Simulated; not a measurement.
# Phonons of BaTiO3 (P4mm) against volume, part 2 of 4

Wanted: Grüneisen parameters and pressure coefficients of the modes of BaTiO3 (P4mm).

DFT LDA, scalar-relativistic, plane waves, PAW; PAW set soft_1.

So far. Step 4 (Tight relaxation): The largest force component left is 0.57 meV/Å and the pressure is 0.000 GPa, within the tolerances set. The cell now holds 12.26 Å³/atom.

The database entry behind the starting cell differs from later determinations by our own check (c/a about 0.6 % short), so it need not match the best structure at ambient conditions.

## (5) Zone-centre response at rest

The modes at rest are the reference of the series, and the response to a field gives the dielectric tensor and the Born charges.

File input.yaml:

```yaml
crystal:
  lattice:
    - [3.9269707424, 0.0, 0.0]
    - [0.0, 3.9269707424, 0.0]
    - [0.0, 0.0, 3.9745617813]
  atoms:
    - { symbol: O, position: [0.5, 0.5, 0.0221038339] }
    - { symbol: O, position: [0.5, 0.0, 0.5154553453] }
    - { symbol: O, position: [0.0, 0.5, 0.5154553453] }
    - { symbol: Ti, position: [0.5, 0.5, 0.4888978276] }
    - { symbol: Ba, position: [0.0, 0.0, 0.001087648] }
kpoints:
  mp_grid: { grid: [8, 8, 8] }
hamiltonian:
  xc: lda
  pseudopotentials: { kind: paw, paw: { folder: soft_1 }, xc_functional: pbe }
scf:
  occupations: { method: fixed }
output:
  eigenvalues: true
phonons:
  method: dfpt
  dielectric: true
  rigid_motions: translations
  raman: true
```

On the command line:

```bash
$ dft run input.yaml --threads 4 --pin off --max-ram 16384MiB --backend cpu --events-out ev --progress --plain --runs-dir out
```

Numbers of over 12 decimals in the logs are rounded to 6 here.

The log of the run:

```text
[...]
Crystal: 5 atoms, lattice volume = 61.292 Å³
Basis set: ecut = 420 eV, 1213 PW (Γ), exchange–correlation on 54×54×54 points (8 copies of the dense FFT grid, shifted against one another)
Bands: 25, of which v1, the nominal top of the filled ones, is band 20 counted from 1 (19 counted from 0)
Symmetry: 8 space group operations
k-points: 260 of 512 (irreducible under 1 space group operation, time reversal used)
[...]
SCF iter   1: F=—  HF=-9905.107546 eV  |F-HF|=—  |Δ(HF+E_count)|=         —  Δρ=5.43e-2  dr2=1.88e0  ethr=3.10e-3  ⟨swp⟩=4.7  Hψ=25229  notcnv=0  defer=563
[...]
SCF iter  11: F=-9904.638441 eV  HF=-9904.638441 eV  |F-HF|=1.82e-11  |Δ(HF+E_count)|=  5.46e-12  Δρ=2.06e-7  dr2=2.79e-11  ethr=1.00e-12  ⟨swp⟩=11.8  Hψ=42343  notcnv=0
SCF 1 converged in 11 iterations: F = -9904.638441 eV  dr2 = 2.79e-11
[...]
DFPT response loops at Γ: preconditioner auto → none (the input reference at scf.mixing.eps_inf says where Resta's filter doesn't serve); β = 0.50; Broyden in place of MSR1
── the response to a field inside a basis, on 8×8×8 k-points: an SCF that follows is theirs, and a resumed run solves both again ──
Bands: 21, of which v1, the nominal top of the filled ones, is band 20 counted from 1 (19 counted from 0)
k-points: 40 of 512 (time reversal used)
[...]
Eigensolver: Dense (40 Hₖ)
SCF iter   1: F=—  HF=-9904.634725 eV  |F-HF|=—  |Δ(HF+E_count)|=         —  Δρ=4.53e-4  dr2=2.37e-5  ethr=1.00e-1
[...]
SCF iter   8: F=-9904.634717 eV  HF=-9904.634717 eV  |F-HF|=3.64e-12  |Δ(HF+E_count)|=  2.55e-11  Δρ=7.66e-8  dr2=3.73e-12  ethr=1.00e-12
SCF 1 converged in 8 iterations: F = -9904.634717 eV  dr2 = 3.73e-12
[...]
SCF converged after 11 iterations
Free energy (F): -9904.638441 eV
[...]
Internal energy: -9904.638441 eV  (E = F + TS)
E sigma→0 (E₀):  -9904.638441 eV
Fermi energy:    10.597625 eV
[...]
--- Band table (eV; the first three rows and the last of 260) ---
  k-point 0: bands = [... 16 lower, 9.3141, 10.3416, 10.3589, 10.3589, 12.4497, 12.6975, 12.6975, 15.0354, ... 1 higher]
  k-point 1: bands = [... 16 lower, 9.1746, 9.9820, 10.2888, 10.2888, 12.4697, 12.9780, 12.9780, 15.0368, ... 1 higher]
  k-point 2: bands = [... 16 lower, 8.8724, 9.3117, 10.1289, 10.1289, 12.5190, 13.5876, 13.5876, 15.0388, ... 1 higher]
  k-point 259: bands = [... 16 lower, 8.2385, 10.4699, 10.4699, 10.5976, 15.0825, 15.0825, 15.1103, 17.4224, ... 1 higher]
--- Phonons (Γ-DFPT): 9 representative perturbations + reference, on 260 of 512 k-points (Σ response iterations 30) ---
  k mesh reduced under 1 symmetry operation, with k and −k counted as one. Each operation leaves every solved perturbation unchanged. A smaller set is not considered because the run solves the response to a homogeneous field
  ASR residual: 1.618e-4 → 0.000e0 eV/Å²; symmetrization residual: 3.451e-5 eV/Å²
  ASR residual per site (eV/Å²): 8.10e-5 3.25e-5 3.25e-5 1.62e-4 4.62e-5
  Γ frequencies (cm⁻¹): -94.93 -94.93 0.00 0.00 0.00 174.16 179.08 179.08 261.41 288.32 288.32 288.62 481.00 481.00 508.52
  ε∞ (high-frequency dielectric tensor):
        6.555540     0.000000    -0.000000
        0.000000     6.555540     0.000000
       -0.000000     0.000000     6.040993
  softest optical mode at Γ: -94.93 cm⁻¹; the repairs (sum rule, projections) moved no ω² at Γ by more than (3.19 cm⁻¹)²
  Born effective charges Z* (e; rows j = field, columns β = displacement):
    site 0:
        -2.09282    0.00000    0.00000
         0.00000   -2.09282    0.00000
         0.00000    0.00000   -5.02070
    site 1:
        -2.16869    0.00000    0.00000
         0.00000   -5.66045    0.00000
        -0.00000    0.00000   -2.03456
    site 2:
        -5.66045    0.00000    0.00000
         0.00000   -2.16869    0.00000
         0.00000    0.00000   -2.03456
    site 3:
         7.14888    0.00000   -0.00000
         0.00000    7.14888    0.00000
        -0.00000    0.00000    6.26032
    site 4:
         2.77308    0.00000   -0.00000
         0.00000    2.77308    0.00000
        -0.00000    0.00000    2.82950
  Z* charge neutrality: 6.453e-4 e pre-enforcement
  solved inside a basis spanned on kpoints, on 8×8×8 k-points: ε∞ is read to err by 2.3e-2, Z* by 2.8e-2 e (field_mesh: kpoints solves on kpoints); Z* is corrected for what the basis lacks
  Raman tensors (in the event stream and the table raman_tensors.tsv): an entry may err by 4.4e-1 Å², one of the second-order susceptibility by 4.4e-1 pm/V (basis, points and sum rule); their sum over the sites missed zero by 5.503e-5 Å² ahead of its enforcement
  optical modes at Γ without the LO–TO term, one row a degenerate level:
      ω (cm⁻¹)  modes    IR ((D/Å)²/amu)  static Raman (Å⁴/amu)  depolarisation
        -94.93      2           157.4639               174.6868           0.750
        174.16      1             8.1846                12.0592           0.011
        179.08      2             3.3208                 0.3162           0.750
        261.41      1            49.6944               895.5154           0.065
        288.32      2             0.2149                24.7109           0.750
        288.62      1             0.0000                 4.5840           0.750
        481.00      2             9.4505                19.1482           0.750
        508.52      1            10.6432               629.6656           0.043
  optical modes at Γ + LO–TO along q̂ = [1.0000, 0.0000, 0.0000]:
      ω (cm⁻¹)  modes    IR ((D/Å)²/amu)  static Raman (Å⁴/amu)  depolarisation
        -94.93      1            78.7319                87.3434           0.750
        174.16      1             8.1846                12.0592           0.011
        176.41      1             0.0188                 3.0876           0.750
        179.08      1             1.6604                 0.1581           0.750
        261.41      1            49.6944               895.5154           0.065
        288.04      1             0.0085                10.0004           0.750
        288.32      1             0.1075                12.3554           0.750
        288.62      1             0.0000                 4.5840           0.750
        454.10      1             3.8452                 0.0123           0.750
        481.00      1             4.7253                 9.5741           0.750
        508.52      1            10.6432               629.6656           0.043
        685.31      1            81.3526                10.6846           0.750
  optical modes at Γ + LO–TO along q̂ = [0.0000, 1.0000, 0.0000]:
      ω (cm⁻¹)  modes    IR ((D/Å)²/amu)  static Raman (Å⁴/amu)  depolarisation
        -94.93      1            78.7319                87.3434           0.750
        174.16      1             8.1846                12.0592           0.011
        176.41      1             0.0188                 3.0876           0.750
        179.08      1             1.6604                 0.1581           0.750
        261.41      1            49.6944               895.5154           0.065
        288.04      1             0.0085                10.0004           0.750
        288.32      1             0.1075                12.3554           0.750
        288.62      1             0.0000                 4.5840           0.750
        454.10      1             3.8452                 0.0123           0.750
        481.00      1             4.7253                 9.5741           0.750
        508.52      1            10.6432               629.6656           0.043
        685.31      1            81.3526                10.6846           0.750
  optical modes at Γ + LO–TO along q̂ = [0.0000, 0.0000, 1.0000]:
      ω (cm⁻¹)  modes    IR ((D/Å)²/amu)  static Raman (Å⁴/amu)  depolarisation
        -94.93      2           157.4639               174.6868           0.750
        179.08      2             3.3208                 0.3162           0.750
        187.35      1             0.0744                61.2769           0.096
        288.32      2             0.2149                24.7109           0.750
        288.62      1             0.0000                 4.5840           0.750
        458.81      1             4.1203                29.4024           0.005
        481.00      2             9.4505                19.1482           0.750
        711.59      1            64.3275               637.9682           0.060
```

Run time: 5.1 min. Hardware: 4 threads of Arm Neoverse V1, shared host; peak memory 1.9 GiB; 20 min of CPU time.

In the SCF lines HF is the Harris–Foulkes energy and dr2 the Hartree energy of the density residual, in eV; the loop may stop once dr2 is under the threshold and the program's other checks hold. Hψ counts applications of the Hamiltonian.

Numbers from this step:

| Property | Result |
| --- | --- |
| sum-rule residual before enforcement | 1.62e-4 eV/Å² |
| miss of the charge sum rule | 6.45e-4 e |
| estimated error of the dielectric tensor | 0.02283 |
| estimated error of the Born charges | 0.02835 e |
| point group | 4mm |
| highest optical mode at the zone centre (no LO-TO term) | 508.5 cm⁻¹ |
| lowest optical zone-centre mode | -94.93 cm⁻¹ |
| mean high-frequency dielectric constant | 6.384 |
| largest Born charge (third of the trace) | 6.853 e |
| top of the zone-centre spectrum with the field | 711.6 cm⁻¹ |

Without the LO-TO term. Patterns of degenerate modes are one choice out of their space. The modes at Γ (shares of kinetic energy by element, %) (negative means imaginary):

```
mode  frequency (cm⁻¹)  symmetry  O %  Ti %  Ba %
   1             -94.9         E   55    45     0
   2             -94.9         E   55    45     0
   3               0.0  acoustic   21    21    59
   4               0.0  acoustic   21    21    59
   5               0.0  acoustic   21    21    59
   6             174.2        A1   41    18    40
   7             179.1         E   26    33    41
   8             179.1         E   26    33    41
   9             261.4        A1   38    61     1
  10             288.3         E  100     0     0
  11             288.3         E  100     0     0
  12             288.6        B1  100     0     0
  13             481.0         E   99     1     0
  14             481.0         E   99     1     0
  15             508.5        A1  100     0     0
```

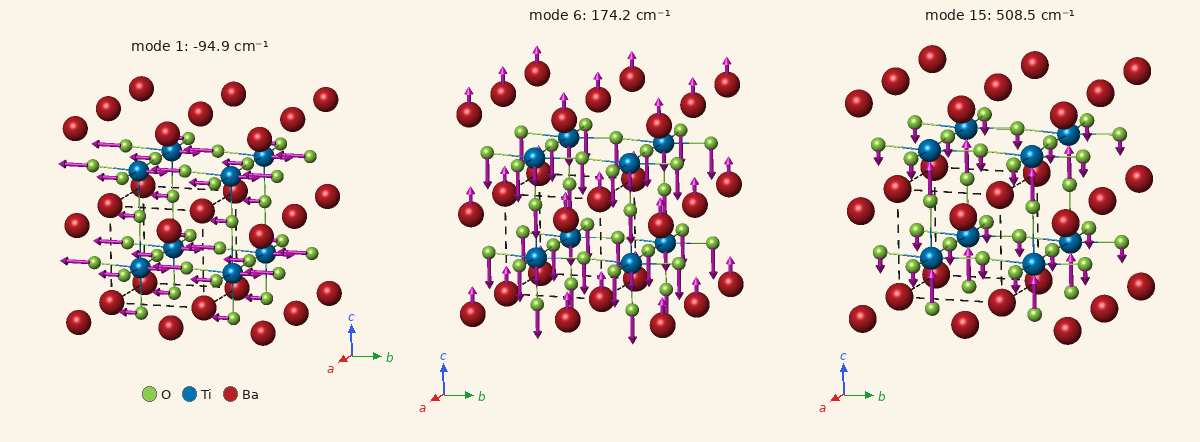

Displacement patterns of modes 1, 6 and 15 at Γ; arrows are exaggerated. 2×2×2 cells are drawn. Some periodic images of atoms are drawn too.

Optical modes at the zone centre, without and with the macroscopic field of the longitudinal modes; each column is sorted by frequency, so a row need not hold one and the same mode. Modes with and without the field, by row:

```
rank among optical modes  no field (cm⁻¹)  q along (1, 0, 0) (cm⁻¹)  q along (0, 0, 1) (cm⁻¹)
                       1            -94.9                     -94.9                     -94.9
                       2            -94.9                     174.2                     -94.9
                       3            174.2                     176.4                     179.1
                       4            179.1                     179.1                     179.1
                       5            179.1                     261.4                     187.3
                       6            261.4                       288                     288.3
                       7            288.3                     288.3                     288.3
                       8            288.3                     288.6                     288.6
                       9            288.6                     454.1                     458.8
                      10              481                       481                       481
                      11              481                     508.5                       481
                      12            508.5                     685.3                     711.6
```

Born charge (rows field, columns displacement) (e), principal values of the symmetric part by kind of site:

```
atom  atoms with these values    low  middle   high   mean
  O1                        1  -5.02   -2.09  -2.09  -3.07
  O2                        2  -5.66   -2.17  -2.03  -3.29
 Ti4                        1   6.26    7.15   7.15   6.85
 Ba5                        1   2.77    2.77   2.83   2.79
```

In full for O2:

```
-2.17  0.00  0.00
 0.00 -5.66  0.00
 0.00  0.00 -2.03
```

High-frequency dielectric tensor:

```
6.56 0.00 0.00
0.00 6.56 0.00
0.00 0.00 6.04
```

Transverse modes; imaginary modes are left out. Infrared lines, with heights relative to the strongest:

```
position (cm⁻¹)  relative intensity
            174                  16
            179                 6.7
            261                 100
            288                 0.4
            289                 0.0
            481                  19
            508                  21
```

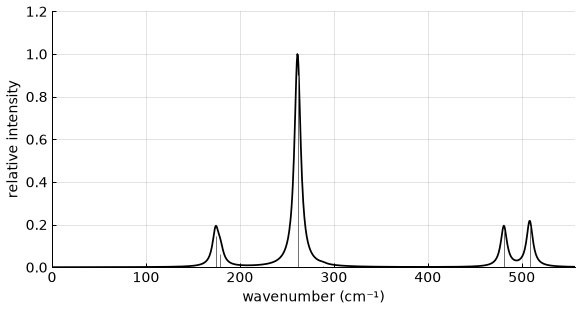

The infrared spectrum, broadened with Lorentzians of width 8 cm⁻¹; bars mark the lines.

Activity x (w_L - w)^4 (n + 1)/w, 532 nm, 300 K; imaginary modes are left out; the tensors are static ones, while 532 nm light lies above the computed direct gap, where resonance would change the heights; modes without the macroscopic field alone. Raman lines, with heights relative to the strongest:

```
position (cm⁻¹)  relative intensity
            174                 2.6
            179                 0.1
            261                 100
            288                 2.4
            289                 0.4
            481                 0.9
            508                  27
```

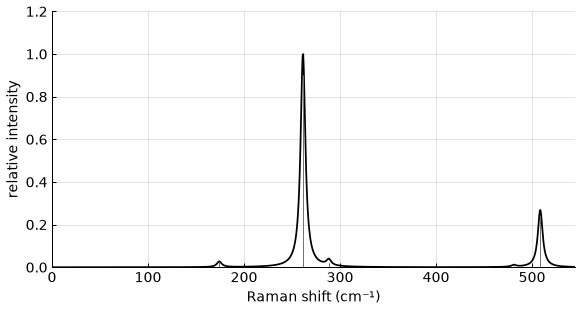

The Raman spectrum, broadened with Lorentzians of width 6 cm⁻¹; bars mark the lines.

Before it was imposed, the acoustic sum rule was missed by 1.6e-4 eV/Å² and the charge sum rule by 6.5e-4 e. Small misses are needed for a sound result but don't prove that mesh and cutoff are converged. The lowest optical mode is imaginary, 94.9i cm⁻¹, so the energy falls along it.

## (6) Relaxation of a member: 1.06 times the volume at rest

The cell is set to 1.06 times the volume at rest, and shape and atoms relax at that volume.

input.yaml, the sections that differ from step 5:

```yaml
crystal:
  lattice:
    - [3.9747077964, 0.0, 0.0]
    - [0.0, 3.9747077964, 0.0]
    - [0.0, 0.0, 4.1124443608]
  atoms:
    - { symbol: O, position: [0.5, 0.5, 0.0334522634] }
    - { symbol: O, position: [0.5, 0.0, 0.518524983] }
    - { symbol: O, position: [0.0, 0.5, 0.518524983] }
    - { symbol: Ti, position: [0.5, 0.5, 0.4784034928] }
    - { symbol: Ba, position: [0.0, 0.0, -0.0059057221] }
output:
  forces: true
  stress: true
  eigenvalues: true
relax:
  adjacent_minimum: "off"
  f_tol: 0.001
  max_steps: 60
  cell: { stress_tol: 0.01, fix: [volume] }
# kpoints, hamiltonian, scf: as in step 5
# phonons: removed
```

The log of the run:

```text
[...]
Crystal: 5 atoms, lattice volume = 64.970 Å³
Basis set: ecut = 420 eV, 1293 PW (Γ)
Bands: 25, of which v1, the nominal top of the filled ones, is band 20 counted from 1 (19 counted from 0)
Symmetry: 8 space group operations
[...]
k-points: 75 of 512 (time reversal used)
[...]
--- Relaxed structure (7 steps of the walk, 7 accepted, 2 SCFs on fresh bases) ---
[...]
cell:  # Å, volume = 64.9696 Å³
    - [3.953698, 0, 0]
    - [0, 3.953698, 0.0]
    - [0, 0.0, 4.156268]
  atoms:
    - { symbol: O, position: [0.5, 0.5, 0.039759] }
    - { symbol: O, position: [0.5, 0, 0.520108] }
    - { symbol: O, position: [0, 0.5, 0.520108] }
    - { symbol: Ti, position: [0.5, 0.5, 0.473669] }
    - { symbol: Ba, position: [0, 0, -0.010644] }
[key lines of the parts left out:]
SCF converged after 6 iterations
Free energy (F): -9904.552180 eV
Fermi energy:    9.912572 eV
P = ⅓ Tr σ = -6.7242 GPa (-67.242 kbar)
```

It took 36 s on 4 threads; peak memory 0.49 GiB; 2.3 min of CPU time.

Step by step:

```
step  energy less that of the first step (eV)  largest force component (eV/Å)  pressure (GPa)  volume (Å³)
   1                                   0.0000                          0.2165           -8.04        64.97
   2                                  -0.0009                          0.2376           -7.80        64.97
   3                                  -0.0023                          0.1866           -7.59        64.97
   4                                  -0.0043                          0.0451           -6.91        64.97
   5                                  -0.0048                          0.0036           -6.77        64.97
   6                                  -0.0048                          0.0006           -6.77        64.97
  7*                                  -0.0050                          0.0003           -6.77        64.97
   8                                  -0.0050                          0.0006           -6.72        64.97
  9*                                  -0.0051                          0.0006           -6.72        64.97
```

Relaxation steps marked * repeat the geometry before them on a plane-wave basis chosen anew for their cell, so energy and pressure can jump there.

Forces are held to the 8 operations that the run works with; a distortion that breaks them can't arise in this run.

```
conventional cell, symmetrised  before  after  change
                         a (Å)   3.975  3.954  -0.5 %
                         b (Å)   3.975  3.954  -0.5 %
                         c (Å)   4.112  4.156  +1.1 %
              volume (Å³/atom)   12.99  12.99  -0.0 %
```

The atoms that moved most (Å, as changes of fractional coordinates times the final cell):

```
atom     dx     dy      dz  length
  O1  0.000  0.000   0.026   0.026
 Ba5  0.000  0.000  -0.020   0.020
 Ti4  0.000  0.000  -0.020   0.020
  O2  0.000  0.000   0.007   0.007
  O3  0.000  0.000   0.007   0.007
```

The relaxed structure:

```xyz
5
Lattice="3.9537 0.0000 0.0000 0.0000 3.9537 0.0000 0.0000 0.0000 4.1563" Properties=species:S:1:pos:R:3 pbc="T T T"
O     1.9768    1.9768    0.1652
O     1.9768    0.0000    2.1617
O     0.0000    1.9768    2.1617
Ti    1.9768    1.9768    1.9687
Ba    0.0000    0.0000   -0.0442
```

This step gave:

| Item | Value |
| --- | --- |
| pressure | -6.724 GPa |
| gap on the k-mesh | 1.809 eV |
| volume per atom | 12.99 Å³ |

The largest force component left is 0.58 meV/Å, at a pressure of -6.72 GPa.

(Continued in part 3 of 4.)

[Logs are printed without paths, hosts, clocks, repeated set-up lines and the standing remarks that a program may print on its own settings, such as how far it seeks lower states.]

[Hosts, paths, dates, database ids (printed as entryN), source tags and the programs' standing remarks are cut or masked in the printed files.]
